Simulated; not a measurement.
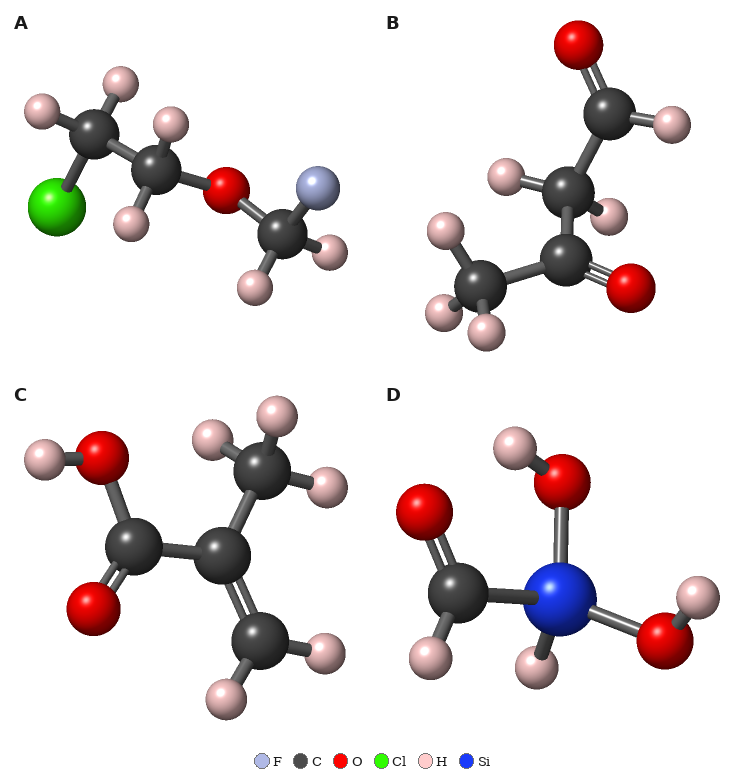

Source: calculation with the program.

### Match each picture to its SMILES.
(1) O=C[SiH](O)O
(2) CC(=O)CC=O
(3) FCOCCCl
(4) C=C(C)C(=O)O

A is (3), B is (2), C is (4), D is (1).

Timing: 4 timed runs behind this needed 4.8 to 37 s of wall time each, on 2 to 4 threads of various AMD EPYC, Arm Neoverse and Intel Xeon processors. Shared hosts; development build.
